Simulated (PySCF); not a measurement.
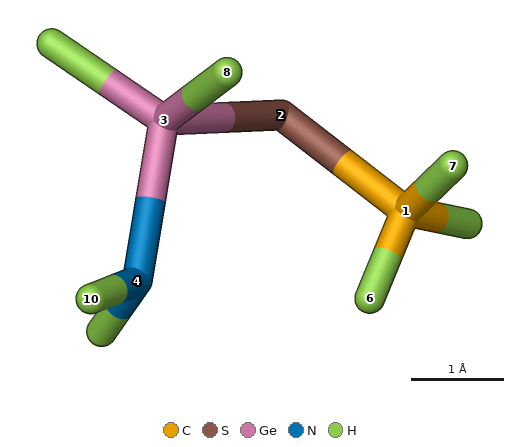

**Figure 1.** The input geometry (stick view, seen at a tilt; atoms are numbered from 1 in the order of the input). Sticks mark near contacts. Bond lengths as drawn: C–H 1.08 to 1.09 Å, C–S 1.83 Å, Ge–H 1.51 to 1.52 Å, Ge–N 1.82 Å, Ge–S 2.20 Å and H–N 1.01 Å.

# NMR shielding calculation, with input and output: CH$_{7}$GeNS

System: CH$_{7}$GeNS, SMILES C[S][GeH2][NH2].
Method: GIAO KT2/def2-SVPD NMR shielding, non-relativistic, gas phase (PySCF 2.14.0).

The geometry comes from this level: GFN2-xTB. It belongs to a series of runs on one base structure; here: KT2/def2-SVPD; grid level 1. Figures and captions count atoms from 1; the log counts them from 0 in places.

The input
```
{"job": {"kind": "nmr", "xc": "KT2", "basis": "def2-SVPD", "pop": true, "grid": 1}, "charge": 0, "multiplicity": 1}
C     -1.877108    -0.256393     0.113077
S     -0.812956     0.372093     1.457065
Ge     0.995959     0.809253     0.279133
N      1.429058    -0.728134    -0.597531
H     -2.788793    -0.607968     0.583624
H     -1.378485    -1.073449    -0.398845
H     -2.103135     0.547095    -0.581609
H      0.743141     1.801308    -0.830967
H      2.042541     1.360946     1.226395
H      2.194450    -0.671868    -1.253310
H      1.560754    -1.550211    -0.022995
```

The first line tells a small driver script what to run in PySCF; the rest is the geometry in Å.

Launched with:
```bash
OMP_NUM_THREADS=1 python <driver script> task.json out
```

The program's output
```
final grid: 41336 points
cycle   1  E = -2584.9999780427  dE = -4.122e-01  |g| = 5.518e-01  |ddm| = 4.092e+00
cycle   2  E = -2584.7838565345  dE =  2.161e-01  |g| = 1.076e+00  |ddm| = 2.171e+00
cycle   3  E = -2585.0725533527  dE = -2.887e-01  |g| = 1.119e-01  |ddm| = 1.426e+00
cycle   4  E = -2585.0762495144  dE = -3.696e-03  |g| = 4.195e-02  |ddm| = 2.571e-01
cycle   5  E = -2585.0766910381  dE = -4.415e-04  |g| = 1.510e-02  |ddm| = 8.155e-02
cycle   6  E = -2585.0767676274  dE = -7.659e-05  |g| = 3.003e-03  |ddm| = 2.953e-02
cycle   7  E = -2585.0767704575  dE = -2.830e-06  |g| = 8.148e-04  |ddm| = 6.638e-03
cycle   8  E = -2585.0767706225  dE = -1.650e-07  |g| = 2.209e-04  |ddm| = 1.458e-03
cycle   9  E = -2585.0767706328  dE = -1.027e-08  |g| = 8.105e-05  |ddm| = 3.883e-04
cycle  10  E = -2585.0767706348  dE = -1.995e-09  |g| = 2.249e-05  |ddm| = 1.475e-04
cycle  11  E = -2585.0767706349  dE = -1.269e-10  |g| = 7.982e-06  |ddm| = 3.861e-05
converged SCF energy = -2585.0767706349

GIAO shielding tensors (ppm)
atom      isotropic    diamagn.    paramagn.     s11        s22        s33       span
  0 C      179.519     243.117     -63.598    168.128    173.955    196.475     28.347
  1 S      698.549    1059.536    -360.988    616.883    673.308    805.454    188.571
  2 Ge    1480.889    2757.816   -1276.928   1350.948   1490.086   1601.632    250.684
  3 N      260.959     296.245     -35.286    217.711    267.389    297.777     80.066
  4 H       29.746      27.243       2.503     24.180     27.112     37.947     13.767
  5 H       28.766      31.352      -2.587     21.928     28.911     35.457     13.529
  6 H       29.537      29.858      -0.321     24.053     27.087     37.472     13.420
  7 H       26.133      28.185      -2.052     19.672     21.280     37.446     17.774
  8 H       25.643      26.328      -0.685     18.624     20.470     37.834     19.209
  9 H       31.877      33.161      -1.284     23.621     27.397     44.613     20.992
 10 H       32.171      33.342      -1.171     24.605     28.814     43.094     18.489
```

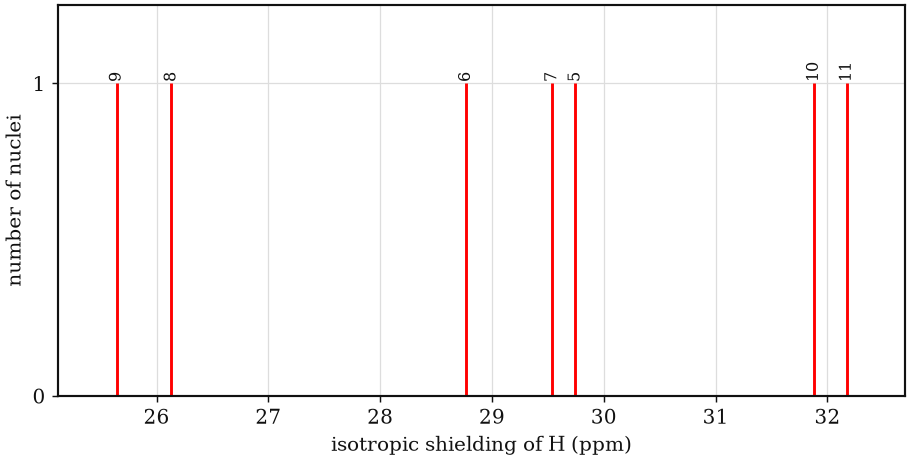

**Figure 2.** Isotropic shieldings of the hydrogen nuclei in this fixed geometry, labelled by atom number; shielding grows to the right, so chemical shift grows to the left. The least shielded is H9 (25.6 ppm), the most shielded H11 (32.2 ppm).

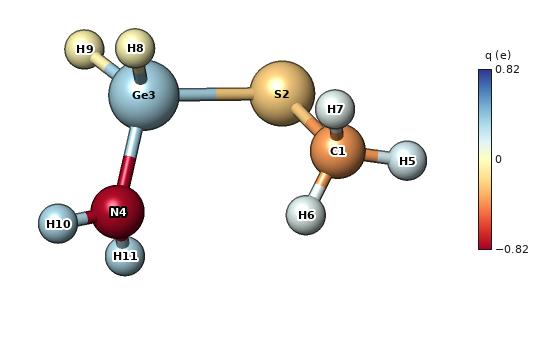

**Figure 3.** ESP-fitted charges, as the colour of each atom (ball-and-stick view, seen at a tilt; atoms are numbered from 1 in the order of the input). By element: C −0.37, S −0.21, Ge +0.34, N −0.78 and H −0.05 to +0.32 e.

Key numbers

- outcome: converged
- total energy: −2585.076771 hartree
- HOMO: −5.69 eV
- LUMO: −0.64 eV
- dipole moment: 1.60 D
- isotropic shielding, C: 179.5 ppm
- isotropic shielding, S: 698.5 ppm
- isotropic shielding, Ge: 1480.9 ppm
- isotropic shielding, N: 261.0 ppm
- isotropic shielding, H: 25.6 to 32.2 ppm
- hardware: 1 CPU thread, shared host
- wall time: 15 s
- peak memory: 0.63 GiB

Settings chosen away from the usual ones: KT2/def2-SVPD; grid level 1. Spin–orbit coupling is left out, which matters for the heavy atoms.

Hardware used: one thread of AMD EPYC 7R13. The machine was shared with other jobs.
